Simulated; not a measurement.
# Sr2Mo: a trial structure relaxed

Aim: relax a trial structure of Sr2Mo and see where it ends.

Computed with an electronic-structure code (DFT PBE, scalar-relativistic, plane waves, PAW, unless a step's input says otherwise).

### 1 The starting structure

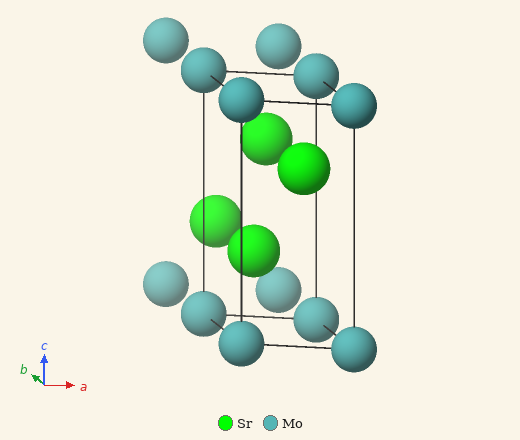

Start, viewed slightly off an axis; strontium green, molybdenum teal. 1×2×1 cells are drawn. Atoms on the faces are drawn again on the opposite ones.

Coordinates:

```cif
data_structure
_symmetry_space_group_name_H-M 'P-3m1'
_symmetry_Int_Tables_number 164
_cell_length_a 4.0663
_cell_length_b 4.0663
_cell_length_c 8.9879
_cell_angle_alpha 90.000
_cell_angle_beta 90.000
_cell_angle_gamma 120.000
_cell_volume 128.70
loop_
_atom_site_label
_atom_site_type_symbol
_atom_site_symmetry_multiplicity
_atom_site_Wyckoff_symbol
_atom_site_fract_x
_atom_site_fract_y
_atom_site_fract_z
_atom_site_occupancy
Sr1 Sr 2 d 0.66667 0.33333 0.69314 1
Mo1 Mo 1 a 0.00000 0.00000 0.00000 1
```

The cell is invented: close-packed layers stacked ABC|A (P-3m1, No. 164). Its size is a rough estimate.

### 2 Probe: one point on a coarse mesh

File input.yaml:

```yaml
crystal:
  lattice:
    - [4.0663141, 0.0, 0.0]
    - [-2.03315705, 3.52153131, 0.0]
    - [0.0, 0.0, 8.98791252]
  atoms:
    - { symbol: Sr, position: [0.66666667, 0.33333333, 0.69313919] }
    - { symbol: Sr, position: [0.33333333, 0.66666667, 0.30686081] }
    - { symbol: Mo, position: [0.0, 0.0, 0.0] }
basis:
  ecutwfc: 420
kpoints:
  mp_grid: { grid: [6, 6, 2] }
hamiltonian:
  xc: pbe
scf:
  occupations: { method: gaussian, width: 0.1 }
  lower_state_search: "off"
output:
  forces: true
  stress: true
  eigenvalues: true
```

Command:

```bash
$ dft run input.yaml --threads 1 --pin off --max-ram 2048MiB --backend cpu --events-out ev --progress --plain --runs-dir out
```

The program printed, shortened:

```text
[...]
SCF converged after 8 iterations
Free energy (F): -12039.944919 eV
[...]
E sigma→0 (E₀):  -12039.925257 eV
Entropy (-TS):   -0.039326 eV (-13.109 meV/atom)
Fermi energy:    6.244728 eV
[...]
--- Forces (eV/Å), atoms counted from 1 ---
  atom   1  Sr     0.00000000     0.00000000     1.09950122
  atom   2  Sr    -0.00000000    -0.00000000    -1.09950122
  atom   3  Mo     0.00000000     0.00000000     0.00000000
[...]
--- Stress (GPa, compression-positive) ---
       -5.687045      -0.000000      -0.000000
       -0.000000      -5.687045      -0.000000
       -0.000000       0.000000      -4.729911
  P = ⅓ Tr σ = -5.3680 GPa (-53.680 kbar)
--- Band table (eV; the first three rows and the last of 14) ---
  k-point 0: bands = ["-54.5502", "-29.6633", "-29.6546", "-28.6283", "-28.6283", "-28.4892", "-11.6976", "-11.5781", "-11.5781", "-11.5623", "-11.5623", "-11.5588", "2.5762", "4.5151", "4.6494", "6.0667", "6.1711", "6.1711", "6.5030", "6.5030", "8.5428"]
[...]
```

Wall time 2.4 s (1 thread of Arm Neoverse V1, shared host); peak memory 0.35 GiB.

Read-out: pressure -5.4 GPa, largest force 1.10 eV/Å, gap on this mesh none (metal). A cheap, loose relaxation comes first.

(Continued in part 2 of 3.)
